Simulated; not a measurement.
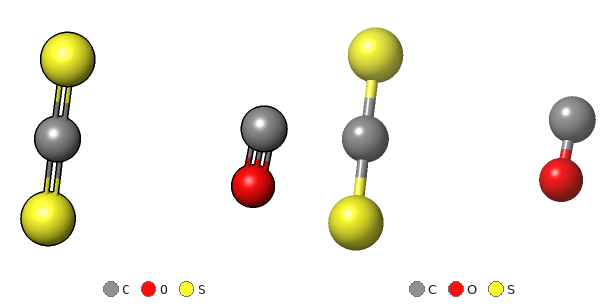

Both panels show the same species.

The computed structure is the end point of a PBE0-D4/def2-TZVP optimisation. No frequency run is at hand to confirm it as a minimum.

Describe the molecule.

It has 5 atoms: 2 carbon, 1 oxygen and 2 sulfur (C2OS2). Its SMILES string is `S=C=S.[C-]#[O+]`. Judged by distances it falls into 2 fragments: CO, CS2. The point group is Cs. All atoms lie on one plane. Coordination: 1 C linear.

The PBE0-D4/def2-TZVP relaxation behind this (5 atoms in its input) took 9.5 s of wall time on 4 threads of Intel Xeon Platinum 8488C. The host was shared, and the program was a development build.
